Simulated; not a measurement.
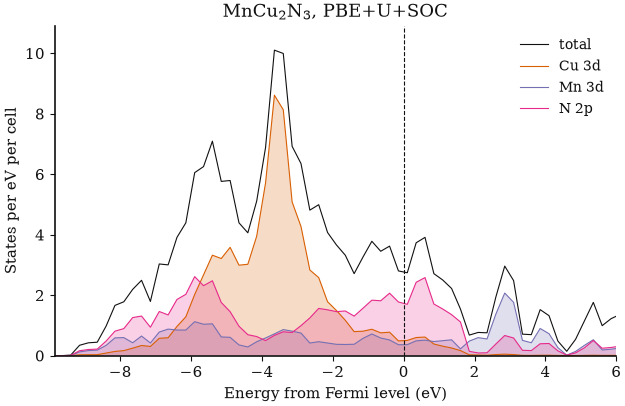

Density of states. Energies are counted from the Fermi level. The partial curves are projected on Löwdin-orthogonalised atomic shells.

Calculation on MnCu$_{2}$N$_{3}$, space group P1, 6 atoms in the cell, a cell with substituted atoms.

DFT with PBE, PAW plane waves, spin-orbit coupling, Ueff = 4.21 eV on Cu d; Ueff = 4.34 eV on Mn d, 6×6×4 k mesh, 420 eV cutoff, Fermi-Dirac smearing of 0.025 eV.

What is the density of states at the Fermi level?

Answer. It is a metal. The density of states at the Fermi level is about 2.8 per eV and cell (mean within 0.25 eV), or 0.46 per atom.

Where is the tallest peak in the window, and which states make it?

Answer. The tallest peak in the window is at −3.7 eV; by projected weight it is Cu 3d (85 %).

What carries the states at the Fermi level?

Answer. By projected weight, the states within 0.3 eV of the Fermi level are N 2p (65 %), Cu 3d (20 %) and Mn 3d (15 %).

The run is magnetic, with a net spin moment of 1.4 μB a cell, so time reversal doesn't pair the spinor levels. The structure was built from a prototype or by substitution, so it need not be a known phase. The atoms aren't at rest in this cell (largest force 3.8 eV/Å), so the relaxed material can differ. The cell is at 50 GPa in this functional.

Timing: the run behind this (6 atoms in its input) took 1.9 min of wall time on 2 threads of AMD EPYC 9R45 (Zen 5), with a peak memory of 1.9 GiB. The command was `dft run input.yaml --threads 2 --pin off --max-ram 5120MiB --backend cpu --events-out ev --progress --plain --runs-dir out`. The host was shared, so the time is rough. The program was a development build.
